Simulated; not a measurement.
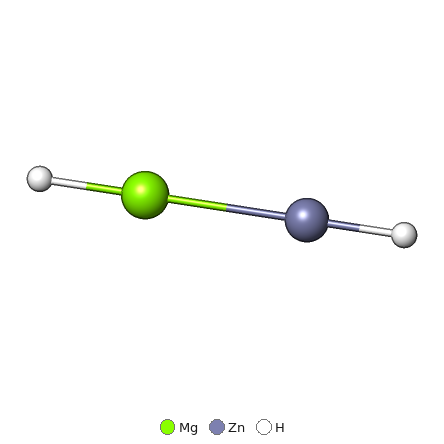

Computed geometry: PBE0-D4/def2-TZVP optimisation. No frequency run is at hand to confirm it as a minimum. Level of theory: RKS PBE0-D4/def2-TZVPP.

What does the calculation give?

The species is H₂MgZn.
- HOMO energy (Kohn–Sham orbital): −5.98 eV
- LUMO energy (Kohn–Sham orbital): −1.58 eV
- HOMO–LUMO gap: 4.40 eV

Timing: the PBE0-D4/def2-TZVPP run behind this (4 atoms in its input) took 1.7 s (wall time) on 2 threads of Arm Neoverse V1. The host was shared, and the program was a development build.
